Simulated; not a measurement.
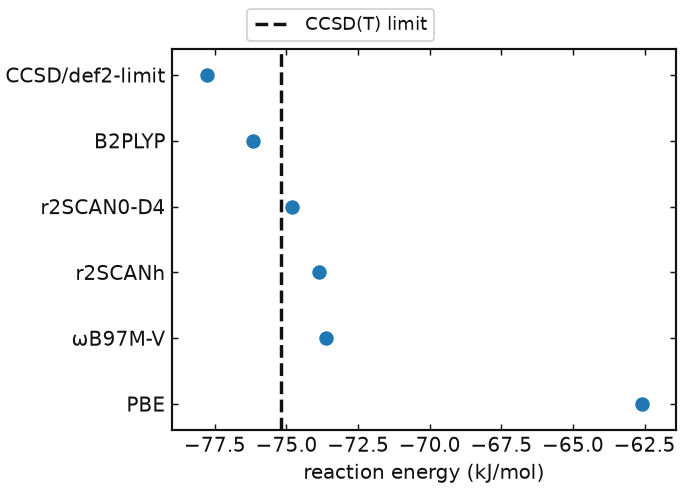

Electronic reaction energy of CH₆S₂Si (C[SiH2]SS) + CH₇BOSi (COB[SiH3]) → CH₉BOSi₂ (C[SiH2]OB[SiH3]) + CH₄S₂ (CSS) (SMILES in brackets) at several levels (functionals in def2-TZVPP unless a basis is named), isolated molecules at PBE0-D4 triple-zeta geometries, minima by their frequencies, no zero-point or thermal terms. The line is frozen-core CCSD(T) at the basis limit (MP2 extrapolated from triple and quadruple zeta, plus CCSD(T) less MP2 in a smaller set). B2PLYP holds a correlation term that converges slowly with the basis, so part of the distance to the limit is basis error. No dispersion term is added to B2PLYP, r2SCANh and PBE.

> Which level comes closest to the line (CCSD(T) limit), and which misses most?

Closest r2SCAN0-D4 (−74.8 kJ/mol), against −75.2 kJ/mol; farthest PBE (−62.6 kJ/mol).

> Give the values.

| level | kJ/mol | less CCSD(T) limit |
| --- | --- | --- |
| CCSD/def2-limit | −77.8 | −2.6 |
| B2PLYP | −76.2 | −1.0 |
| r2SCAN0-D4 | −74.8 | 0.4 |
| r2SCANh | −73.9 | 1.3 |
| ωB97M-V | −73.6 | 1.6 |
| PBE | −62.6 | 12.6 |
| CCSD(T) limit | −75.2 | 0.0 |

Known limits of this run: one conformer of each flexible molecule.
